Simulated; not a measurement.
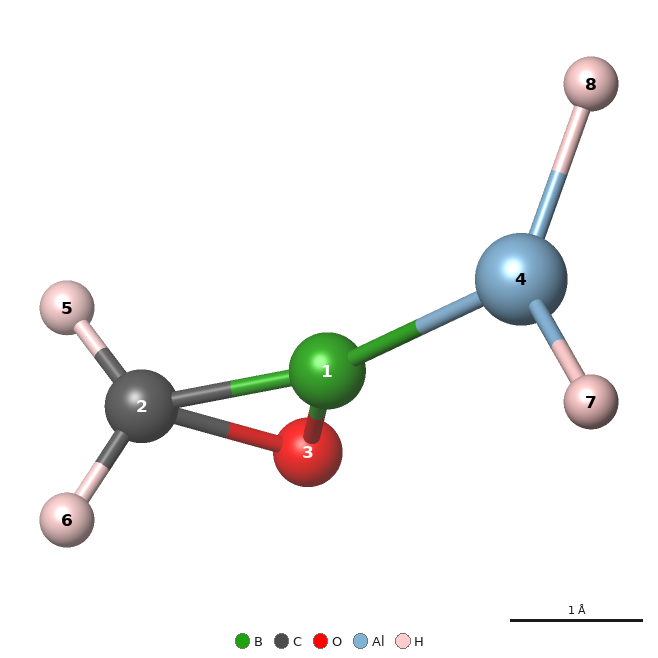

Numbered structure. The computed structure is the end point of a PBE0-D4/def2-TZVP optimisation. No frequency run is at hand to confirm it as a minimum.

Which atoms are bonded, and how long are the bonds?

```
  bond  length (Å)
 B1–C2       1.532
 B1–O3       1.340
B1–Al4       2.105
 C2–O3       1.475
 C2–H5       1.086
 C2–H6       1.086
Al4–H7       1.588
Al4–H8       1.588
```

Run time: the PBE0-D4/def2-TZVP run behind this (8 atoms in its input) took 22 s (wall time) on 2 threads of Arm Neoverse V2. The host was shared, so the time is rough. The program was a development build.
